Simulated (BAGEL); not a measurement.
**C3H3BN2 (SMILES CB(C#N)C#N) at HF/3-21G (density fitting with cc-pvqz-jkfit)**

What is the energy change on altering one bond length of C3H3BN2 at HF/3-21G (density fitting with cc-pvqz-jkfit)? 

The results are computed with BAGEL 1.2.2.

3 further runs of the same task are left out: 2 that didn't finish, 1 set aside as unsound or not needed.

### 1 The molecule

The species is C3H3BN2 (9 atoms), meant as a singlet with charge 0. As SMILES, `CB(C#N)C#N`. The coordinates come from a PBE0-D4/def2-TZVP relaxation.

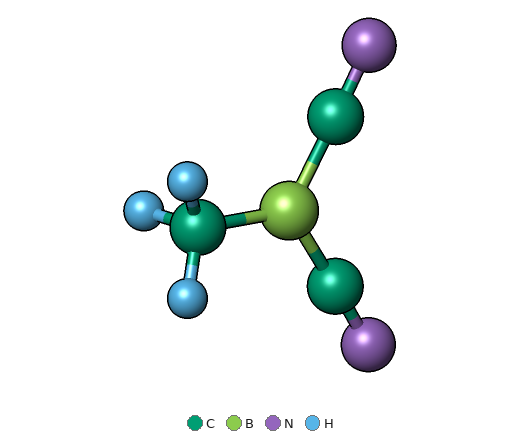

The structure, seen from a chosen angle (carbon teal, boron green, nitrogen purple, hydrogen blue).

### 2 The energy at HF/3-21G (density fitting with cc-pvqz-jkfit)

Contents of hf.json:

```json
{ "bagel": [

{
  "title": "molecule",
  "basis": "3-21g",
  "df_basis": "cc-pvqz-jkfit",
  "angstrom": true,
  "geometry": [
    { "atom": "C", "xyz": [      -0.394000,      -0.580900,       0.985200 ] },
    { "atom": "B", "xyz": [       0.161500,       0.158400,      -0.251000 ] },
    { "atom": "C", "xyz": [       0.828000,      -0.599000,      -1.404100 ] },
    { "atom": "N", "xyz": [       1.327400,      -1.198500,      -2.252300 ] },
    { "atom": "C", "xyz": [       0.022200,       1.676300,      -0.406500 ] },
    { "atom": "N", "xyz": [      -0.094800,       2.819700,      -0.490600 ] },
    { "atom": "H", "xyz": [      -1.433900,      -0.843700,       0.730200 ] },
    { "atom": "H", "xyz": [       0.116700,      -1.521300,       1.194100 ] },
    { "atom": "H", "xyz": [      -0.444700,       0.042800,       1.878000 ] }
  ]
},

{
  "title": "hf"
},

{
  "title": "print",
  "file": "orbitals.molden",
  "orbitals": true
}

]}
```

Launch:

```sh
$ BAGEL_NUM_THREADS=1 BAGEL hf.json > hf.out
```

The program printed:

```text
* using 1 threads per process

  ===============================================================
  ===============================================================

  *** Geometry ***

  { "atom" : "C", "xyz" : [     -0.744552,     -1.097742,      1.861758 ] },
  { "atom" : "B", "xyz" : [      0.305191,      0.299333,     -0.474321 ] },
  { "atom" : "C", "xyz" : [      1.564693,     -1.131946,     -2.653364 ] },
  { "atom" : "N", "xyz" : [      2.508422,     -2.264837,     -4.256230 ] },
  { "atom" : "C", "xyz" : [      0.041952,      3.167748,     -0.768174 ] },
  { "atom" : "N", "xyz" : [     -0.179146,      5.328461,     -0.927100 ] },
  { "atom" : "H", "xyz" : [     -2.709678,     -1.594362,      1.379878 ] },
  { "atom" : "H", "xyz" : [      0.220531,     -2.874840,      2.256522 ] },
  { "atom" : "H", "xyz" : [     -0.840361,      0.080880,      3.548906 ] },

  Number of auxiliary basis functions:      789

  Since a DF basis is specified, we compute 2- and 3-index integrals:
    o Being stored without compression. Storage requirement is 0.023 GB

  Number of basis functions:       60
  Number of electrons      :       40

    * METHOD: MOLECULE                             0.46

  *** RHF ***

  === Nuclear Repulsion ===
   159.2929053776

      * DIIS with orbital gradients will be used.

  === RHF iteration (3-21g) ===
      0       -247.33677533          0.02810198           0.06
      1       -247.39020193          0.02736943           0.06
      2       -247.55940129          0.00264710           0.05
      3       -247.56271421          0.00077368           0.06
      4       -247.56300854          0.00024626           0.05
      5       -247.56306100          0.00011638           0.08
      6       -247.56307618          0.00005895           0.06
      7       -247.56308075          0.00002347           0.06
      8       -247.56308147          0.00001070           0.06
      9       -247.56308151          0.00000366           0.06
     10       -247.56308151          0.00000076           0.06
     11       -247.56308151          0.00000029           0.06
     12       -247.56308151          0.00000011           0.06
     13       -247.56308151          0.00000005           0.06
     14       -247.56308151          0.00000002           0.06
     15       -247.56308151          0.00000001           0.06
    * SCF iteration converged.

    * Permanent dipole moment:
           (    0.506164,     0.655783,    -1.085076) a.u.

    * METHOD: HF                                   1.06

    * METHOD: PRINT                                0.00

  ===============================================================
```

It took 1.8 s on 1 thread of Intel Xeon 6975P-C (Granite Rapids), shared host; peak memory 0.13 GiB.

### 3 The distorted shape

Contents of input.json:

```json
{ "bagel": [

{
  "title": "molecule",
  "basis": "3-21g",
  "df_basis": "cc-pvqz-jkfit",
  "angstrom": true,
  "geometry": [
    { "atom": "C", "xyz": [   -0.649357,   -0.110688,    0.880747 ] },
    { "atom": "B", "xyz": [   -0.093857,    0.628612,   -0.355453 ] },
    { "atom": "C", "xyz": [    0.572643,   -0.128788,   -1.508553 ] },
    { "atom": "N", "xyz": [    1.072043,   -0.728288,   -2.356753 ] },
    { "atom": "C", "xyz": [   -0.233157,    2.146512,   -0.510953 ] },
    { "atom": "N", "xyz": [   -0.350157,    3.289912,   -0.595053 ] },
    { "atom": "H", "xyz": [   -1.689257,   -0.373488,    0.625747 ] },
    { "atom": "H", "xyz": [    0.116700,   -1.521300,    1.194100 ] },
    { "atom": "H", "xyz": [   -0.700057,    0.513012,    1.773547 ] }
  ]
},
{ "title": "hf" },
{ "title": "print", "file": "orbitals.molden", "orbitals": true }

]}
```

Launch:

```sh
$ BAGEL_NUM_THREADS=1 BAGEL input.json > input.out
```

The program printed:

```text
* using 1 threads per process

  ===============================================================
  ===============================================================

  *** Geometry ***

  { "atom" : "C", "xyz" : [     -1.227107,     -0.209170,      1.664371 ] },
  { "atom" : "B", "xyz" : [     -0.177364,      1.187905,     -0.671709 ] },
  { "atom" : "C", "xyz" : [      1.082138,     -0.243374,     -2.850752 ] },
  { "atom" : "N", "xyz" : [      2.025868,     -1.376265,     -4.453618 ] },
  { "atom" : "C", "xyz" : [     -0.440603,      4.056320,     -0.965561 ] },
  { "atom" : "N", "xyz" : [     -0.661701,      6.217033,     -1.124487 ] },
  { "atom" : "H", "xyz" : [     -3.192233,     -0.705790,      1.182490 ] },
  { "atom" : "H", "xyz" : [      0.220531,     -2.874840,      2.256522 ] },
  { "atom" : "H", "xyz" : [     -1.322916,      0.969452,      3.351518 ] },

  Number of auxiliary basis functions:      789

  Since a DF basis is specified, we compute 2- and 3-index integrals:
    o Being stored without compression. Storage requirement is 0.023 GB

  Number of basis functions:       60
  Number of electrons      :       40

    * METHOD: MOLECULE                             0.51

  *** RHF ***

  === Nuclear Repulsion ===
   157.7106415894

      * DIIS with orbital gradients will be used.

  === RHF iteration (3-21g) ===
      0       -247.25091394          0.02775370           0.06
      1       -247.30721555          0.02718802           0.08
      2       -247.47392553          0.00276639           0.06
      3       -247.47761574          0.00087891           0.07
      4       -247.47796651          0.00027176           0.06
      5       -247.47802168          0.00012849           0.06
      6       -247.47803925          0.00006740           0.06
      7       -247.47804517          0.00002928           0.06
      8       -247.47804612          0.00001850           0.06
      9       -247.47804625          0.00000497           0.06
     10       -247.47804626          0.00000263           0.06
     11       -247.47804626          0.00000061           0.06
     12       -247.47804626          0.00000018           0.06
     13       -247.47804626          0.00000008           0.06
     14       -247.47804626          0.00000005           0.06
     15       -247.47804626          0.00000003           0.06
     16       -247.47804626          0.00000001           0.06
     17       -247.47804626          0.00000001           0.06
    * SCF iteration converged.

    * Permanent dipole moment:
           (    0.575117,     0.532757,    -1.063806) a.u.

    * METHOD: HF                                   1.26

    * METHOD: PRINT                                0.00

  ===============================================================
```

Wall time 2.1 s (1 thread of Intel Xeon 6975P-C (Granite Rapids), shared host); peak memory 0.13 GiB.

### 4 Summary of results

Level: HF/3-21G (density fitting with cc-pvqz-jkfit).

| quantity | value |
| --- | --- |
| first shape: total energy | -247.56308 Eh |
| first shape: dipole moment | 3.47 D |
| first shape: HOMO energy | -13.31 eV |
| first shape: LUMO energy | 0.26 eV |
| first shape: HOMO–LUMO gap | 13.57 eV |
| distorted shape: total energy | -247.47805 Eh |
| distorted shape: dipole moment | 3.36 D |
| distorted shape: HOMO energy | -12.58 eV |
| distorted shape: LUMO energy | 0.12 eV |
| distorted shape: HOMO–LUMO gap | 12.70 eV |
| energy change with the C1–H8 bond stretched from 1.090 to 1.635 Å | 2.314 eV |

In words: With the C1–H8 bond stretched from 1.090 to 1.635 Å the energy rises by 2.31 eV (53 kcal/mol). The first shape isn't relaxed at this level, so the change isn't measured from a minimum.
